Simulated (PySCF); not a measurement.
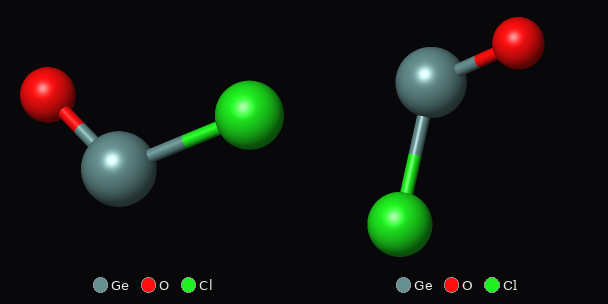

The same structure drawn twice, from different directions.

The species is neutral and a spin doublet.

**Which formula does it have?**

GeClO, 3 atoms: 1 germanium, 1 chlorine and 1 oxygen.

**Give the symmetry (Schoenflies symbol).**

Cs.

More results for the same structure follow; atom numbers are the same in all pictures, views and colours differ. The geometry was computed by an optimisation with PBE0/def2-TZVP.

Geometry

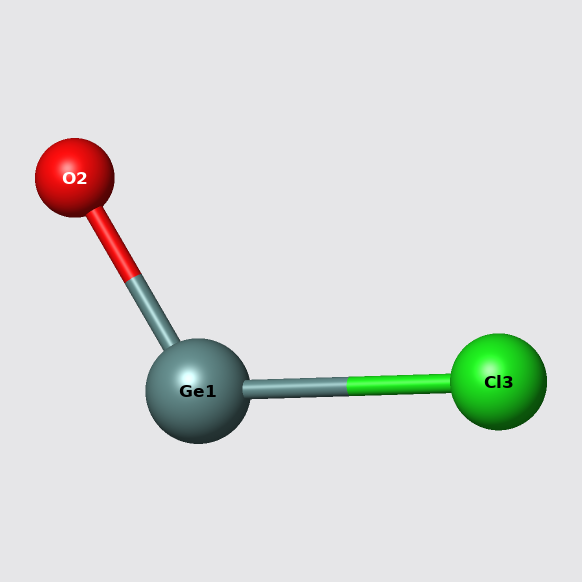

Atoms carry their numbers in the input.

What are the angles O2–Ge1–Cl3?

| angle | degrees |
| --- | --- |
| O2–Ge1–Cl3 | 119.3 |

Dipole moment

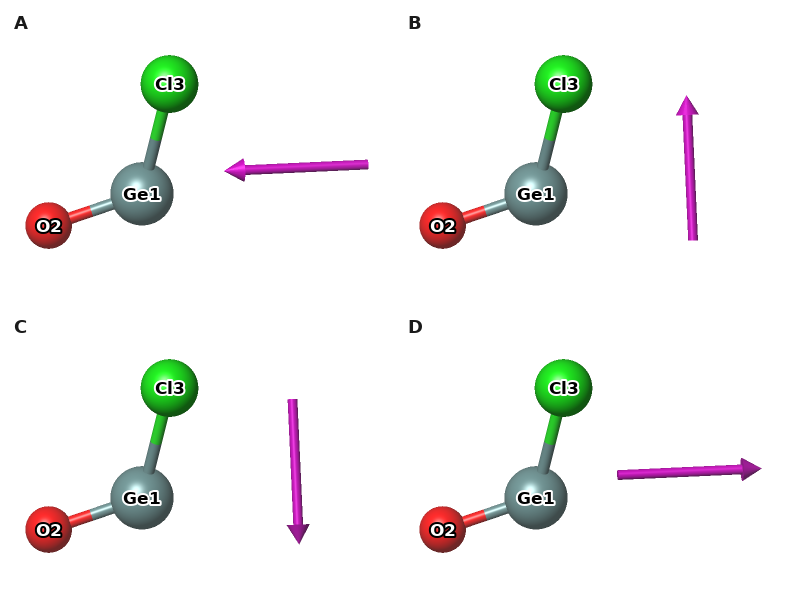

The same molecule four times, each with an arrow. Method: UKS-based PBE0, Ge def2-TZVP, O def2-TZVP, Cl def2-TZVP; non-relativistic; density fitting (PySCF 2.14.0).

**Which arrow points along the dipole moment, from the negative to the positive end?**

D. The dipole moment is 2.48 D; it points from the side of O2 to the side of Cl3 (the outermost atoms at the two ends).

Bond orders

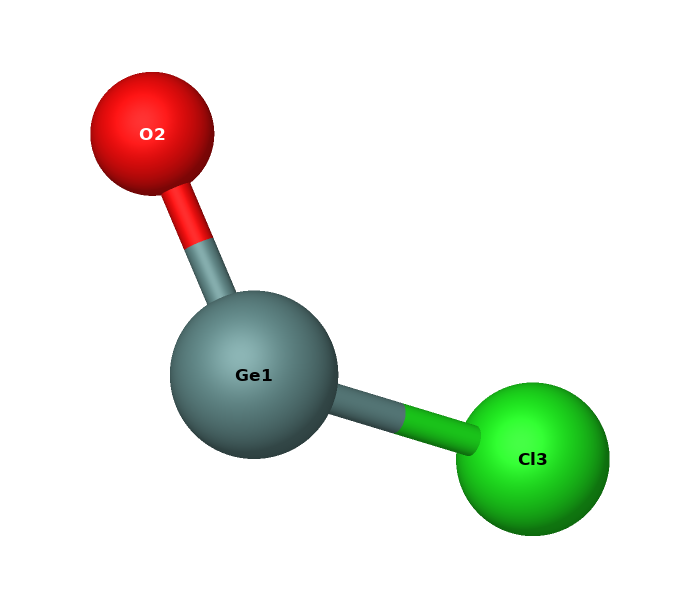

Every bond is drawn as one stick. Method: PBE0/def2-TZVP (PySCF 2.14.0).

List the Mayer bond orders of Ge1–O2, Ge1–Cl3.

```tsv
bond	Mayer order	length (Å)
Ge1–O2	1.87	1.660
Ge1–Cl3	1.04	2.167
```

Spin distribution

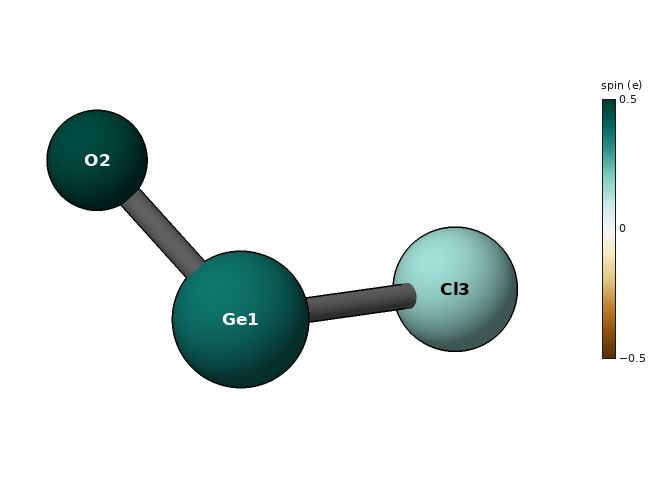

Atoms are coloured by their Mulliken spin populations. Level of theory: UKS-based PBE0, Ge def2-TZVP, O def2-TZVP, Cl def2-TZVP; non-relativistic; density fitting (PySCF 2.14.0).

Give the Mulliken spin populations atom by atom.

```tsv
atom	value (e)
Ge1	0.37
O2	0.47
Cl3	0.16
```

Vibrations

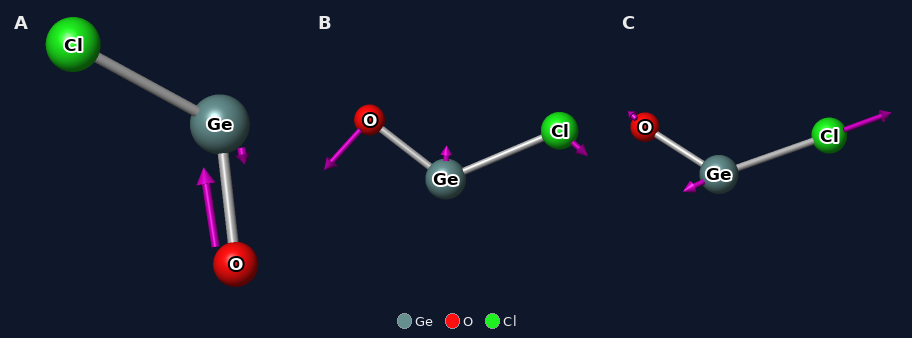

3 normal modes of one molecule or complex, as arrows. Harmonic vibrations computed with UKS-based PBE0, Ge def2-TZVP, O def2-TZVP, Cl def2-TZVP; non-relativistic; density fitting (PySCF 2.14.0) at a stationary point of the same level.

**Match the panels to the wavenumbers 155 cm⁻¹, 394 cm⁻¹, 830 cm⁻¹.**

A: 830 cm⁻¹, Ge–O stretching
B: 155 cm⁻¹, Cl–Ge–O bending
C: 394 cm⁻¹, Ge–Cl stretching

Mulliken values depend strongly on the basis set.

The PySCF run behind this (3 atoms in its input) took 50 s of wall time on 4 threads of Arm Neoverse V2. The host was shared, so the time is rough.
